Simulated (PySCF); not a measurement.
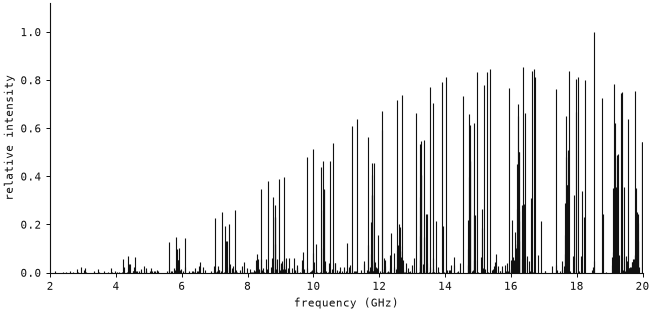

Simulated rotational absorption lines between 2 and 20 GHz at 3 K: rigid rotor with the equilibrium constants and dipole of one optimised conformer (PBE0-D3(BJ)/def2-SVP, PySCF 2.14.0), commonest isotopes; no centrifugal distortion, hyperfine structure, internal rotation or nuclear-spin weights; lines within 1 MHz of each other are summed.

Which molecule gives this spectrum?
A. C₅H₁₄BOP, SMILES [BH3-][P+]1(C)CCOCC1
B. C₅H₁₄NPSi, SMILES CCN(C)P1C[C@H]1[SiH3]
C. CH₈SeSi₂, SMILES C[SiH2][Se][SiH3]
D. C₄H₂BrOP₃, SMILES O=Cc1pcpc(Br)p1

Answer. Option B. Rotational constants A, B, C = 2.541, 0.7929, 0.6744 GHz, |μa|, |μb|, |μc| = 1.36, 0.43, 0.91 D.

Known limits of this run: coarse grid, loose stop and no frequency check, small forces are noise and the end may be a saddle.

Run times: 4 timed runs behind this (PBE0-D3(BJ)/def2-SVP geometry optimisation; inputs of 11 to 22 atoms) took 33 s to 5 min of wall time each, on one thread of Arm Neoverse N1 or Arm Neoverse V1. The hosts were shared with other jobs, which can slow a run.
